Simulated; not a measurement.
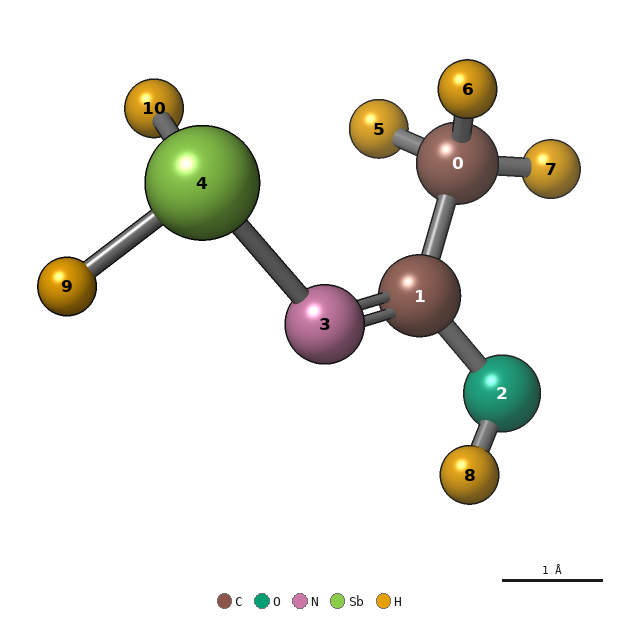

The structure as it stands in the input. Atoms are numbered from 0, in the order of the input.

Input:

```yaml
crystal:
  periodic: [false, false, false]
  atoms:
    - {symbol: C, position_ang: [-1.163292, -0.715819, 0.058839]}
    - {symbol: C, position_ang: [0.027633, -0.183674, 0.795182]}
    - {symbol: O, position_ang: [-0.160968, -0.229177, 2.133696]}
    - {symbol: N, position_ang: [1.104161, 0.285309, 0.334843]}
    - {symbol: Sb, position_ang: [1.526068, 0.293377, -1.656087]}
    - {symbol: H, position_ang: [-1.637056, 0.093516, -0.502466]}
    - {symbol: H, position_ang: [-0.850826, -1.476057, -0.661500]}
    - {symbol: H, position_ang: [-1.892626, -1.148563, 0.740665]}
    - {symbol: H, position_ang: [0.641628, 0.144762, 2.524153]}
    - {symbol: H, position_ang: [2.365052, 1.777759, -1.548914]}
    - {symbol: H, position_ang: [0.105627, 1.101665, -2.197911]}
basis:
  gaussian: {orbitals: def2-SVP}
hamiltonian: {xc: {name: revPBE}, dispersion: d3bjatm}
md: {timestep: 1 fs, n_steps: 20, ensemble: nvt_langevin, temperature: 300, initial_velocities: maxwell_boltzmann, friction: 0.01, seed: 263}
```

Command:

```sh
dft run in.yaml --threads 4 --pin off --events-out ev --progress --plain --max-ram 10444MiB
```

Output (its end):

```
mean field -12240.99094585 eV, -449.8481200184 hartree, gradient 1.8e-5 eV, S^2 0.000000; 1 other end points of the search recorded, 0 dependent functions left out
the calculation of the forces begins
reference -12240.99099218 eV, -449.8481217208 hartree; 28, 28 occupied and 84, 84 virtual orbitals, 1295 factors
md step    20: t =    20.00 fs  T =   230.0 K  F+E_penalty+E_count = -12241.62018066 eV  E_kin = 0.326983 eV  (31 SCF iters, 3 dispersion substeps)
Total energy: -12241.62022699 eV, -449.8712456736 hartree
Atom 0 at    -1.224929    -0.754577     0.081850 Å, force     1.553233    -0.111424    -0.191158 eV/Å
Atom 1 at     0.000886    -0.241081     0.832238 Å, force    -0.427983    -0.453652     0.772099 eV/Å
Atom 2 at    -0.117789    -0.364423     2.231811 Å, force    -1.171441    -0.366879    -1.873758 eV/Å
Atom 3 at     1.070387     0.254450     0.339659 Å, force    -0.005152    -0.064981     0.644386 eV/Å
Atom 4 at     1.524416     0.310765    -1.672668 Å, force     0.686408     0.635068    -0.112736 eV/Å
Atom 5 at    -1.590345     0.026657    -0.567269 Å, force    -0.672526     0.827869    -0.307474 eV/Å
Atom 6 at    -0.937609    -1.547594    -0.624145 Å, force     0.460527    -0.303696    -0.185006 eV/Å
Atom 7 at    -1.969129    -1.212004     0.691209 Å, force    -1.134993    -0.153384     1.021407 eV/Å
Atom 8 at     0.745329    -0.093111     2.534572 Å, force     1.240414     0.494614     0.561020 eV/Å
Atom 9 at     2.416451     1.845413    -1.386781 Å, force    -0.276090    -0.602276    -0.259350 eV/Å
Atom 10 at     0.168183     1.236587    -2.224220 Å, force    -0.252397     0.098741    -0.069430 eV/Å
Dipole moment:    -0.105521    -0.187599    -0.213908 e Å
```

Self-consistency was reached.

The run behind this (11 atoms in its input) needed 63 s (wall time) on 4 threads (processor not recorded). The program was a development build.
